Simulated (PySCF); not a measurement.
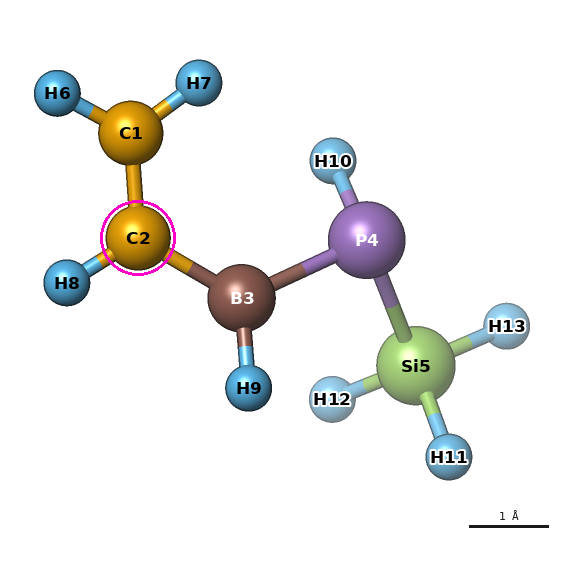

Orthographic view. Atoms fade into the background with distance from the viewer. Computed geometry: PBE0-D3(BJ)/def2-SVP optimisation. No frequency run is at hand to confirm it as a minimum.

**Which atoms are bonded to the circled atom?**

The circled atom is C2; it is bonded to C1, B3, H8.

**Of P4 and Si5, which is nearer the viewer?**

P4; the bond to Si5 points away from the viewer, so it looks shorter than its 2.25 Å.

**What is the shortest path along bonds from the circled atom to H10?**

C2–B3–P4–H10, 3 bonds; through space the two are 3.22 Å apart.

Run time: the PBE0-D3(BJ)/def2-SVP geometry optimisation behind this (13 atoms in its input) took 30 s on one thread of Arm Neoverse V2, with a peak memory of 0.54 GiB. The host was shared with other jobs, which can slow a run.
